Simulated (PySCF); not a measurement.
C$_{5}$H$_{13}$OPSi$_{2}$

The calculation's input:

```
{"job": {"kind": "nmr", "xc": "PBE0", "basis": "pcSseg-1"}, "charge": 0, "multiplicity": 1}
P      1.855087     0.832489    -1.946271
Si     2.300492    -0.020353     0.085099
C      1.051137     0.660018     1.372946
Si     0.093775    -1.000953     1.347066
O     -1.243003    -1.030565     0.432065
C     -2.225048    -0.076729     0.237264
C     -1.963577     1.053567    -0.709420
C     -2.911265    -0.048233    -1.090540
C      1.504051    -1.751003     0.300940
H      3.061968     0.448273    -2.502794
H      2.338218     2.094225    -1.637231
H      3.715100     0.073331     0.485814
H      0.485001     1.536627     1.068209
H      1.507789     0.891526     2.329809
H     -0.193896    -1.565794     2.665211
H     -2.804919     0.123358     1.133046
H     -2.363818     2.027938    -0.474845
H     -1.000932     1.069851    -1.199705
H     -2.575259    -0.758576    -1.828715
H     -3.970004     0.157326    -1.120043
H      1.201228    -2.256654    -0.610819
H      2.127464    -2.440282     0.860495
```

Run with:

```sh
OMP_NUM_THREADS=1 python probes_run.py task.json out
```

Geometry: GFN2-xTB.

Theory: PBE0/pcSseg-1, SCF density, gas phase, non-relativistic in PySCF 2.14.0.

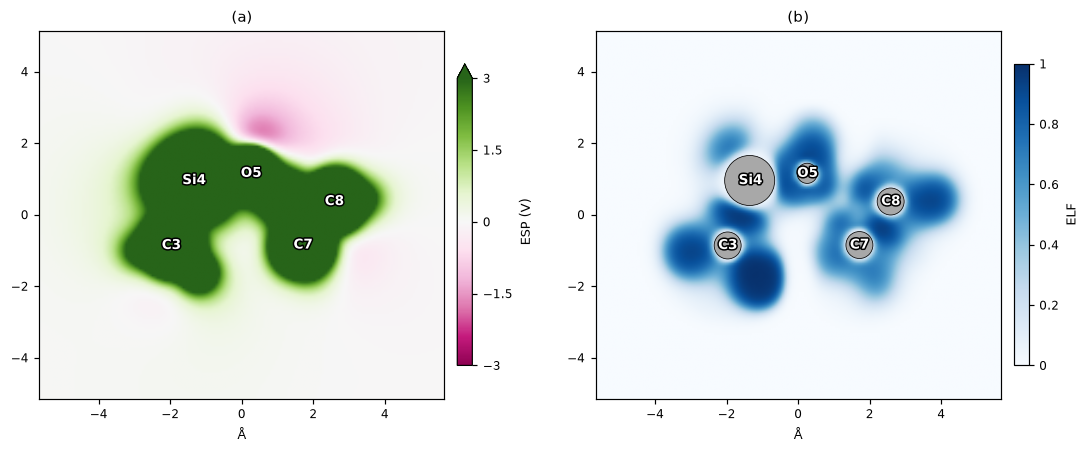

Figure 1. (a) electrostatic potential; (b) electron localisation function on the plane of atoms C3, Si4 and O5. Grey discs cover the atomic cores in the ELF map.

Read the bonding off the picture.

Atoms in the plane: C, Si and O.
C–C (1.50 Å): the ELF peaks at about 0.90 between the atoms (localised, covalent bonding).
Si–O (1.62 Å): the ELF peaks at about 0.85 between the atoms, as expected for a polar covalent bond.
C–Si (1.92 Å): the ELF peaks at about 0.95 between the atoms (a covalent bond).
The ELF also peaks beside O5, away from the bonds: lone-pair regions.
In this plane, outside the dense part of the molecule, the potential is most negative (−1.7 V) near O5.

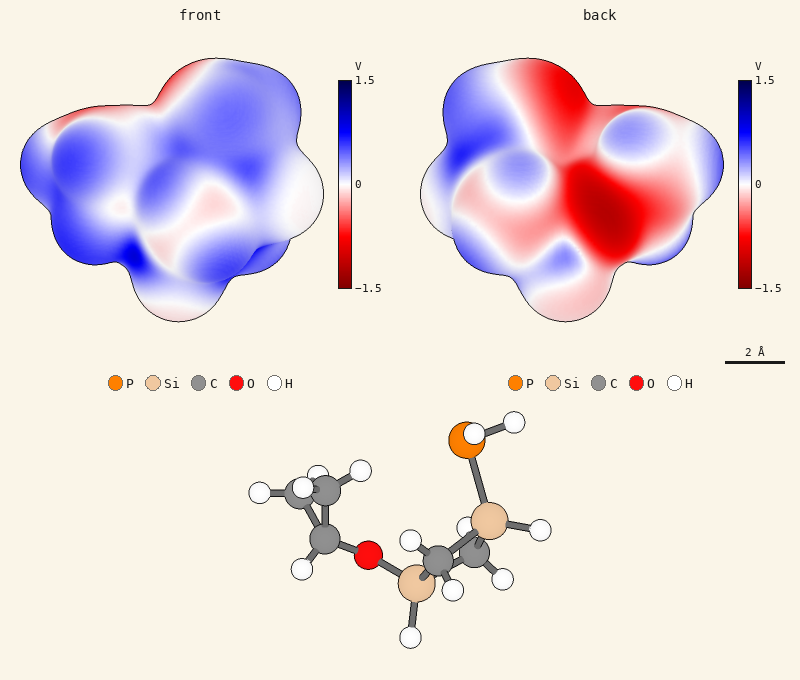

Figure 2. The molecular electrostatic potential painted on the density surface at 0.001 e/bohr³, seen from the front and from behind; the colour scale runs from red (negative) to blue (positive). The bare structure is drawn below in the same view.

Where is the surface potential most negative and most positive?

The most negative region (about −1.2 V) lies over O5, the most positive (about +0.8 V) over Si2 and Si4. O5 is a likely acceptor of a hydrogen bond.

Timing: the PBE0/pcSseg-1 NMR shielding run behind this (22 atoms in its input) took 3.4 min (wall time) on one thread of Intel Xeon at 2.5 GHz, with a peak memory of 1.1 GiB. The host was shared, so the time is rough.
